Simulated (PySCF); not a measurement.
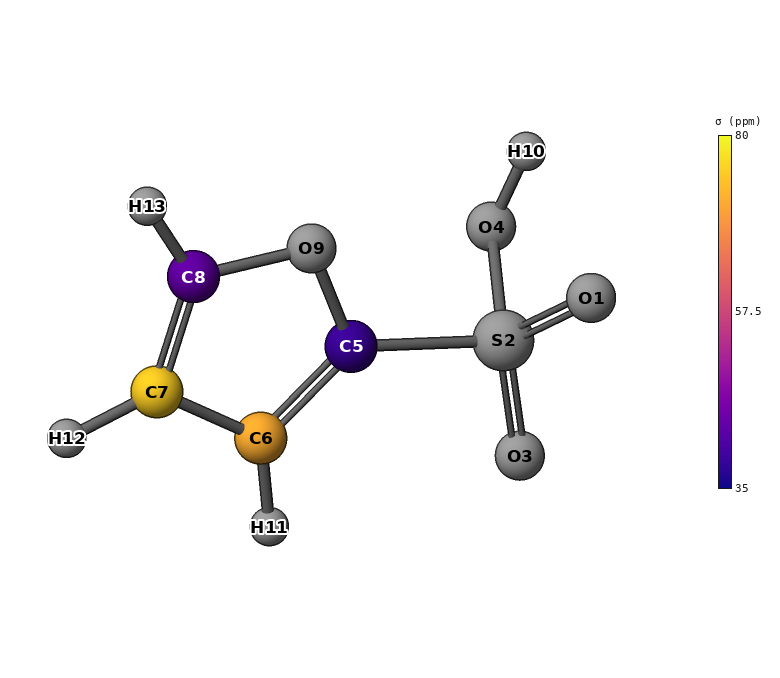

Atoms are coloured by their isotropic NMR shieldings (C only, the others grey). Computed geometry: PBE0-D3(BJ)/def2-SVP optimisation. No frequency run is at hand to confirm it as a minimum. Level of theory: GIAO KT2/pcSseg-1 NMR shielding, non-relativistic, gas phase (PySCF 2.14.0).

> Which C atom is the most shielded (lowest chemical shift)?

C7 (75.6 ppm).

> Which C atom is the least shielded (highest chemical shift)?

C5 (39.1 ppm).

> How wide is the range of C shifts?

36.5 ppm.

Give the isotropic NMR shieldings of the C atoms atom by atom.

| atom | σ (ppm) |
| --- | --- |
| C5 | 39.1 |
| C6 | 71.8 |
| C7 | 75.6 |
| C8 | 43.4 |

The KT2/pcSseg-1 NMR shielding run behind this (13 atoms in its input) needed 36 s on one thread (processor not recorded).
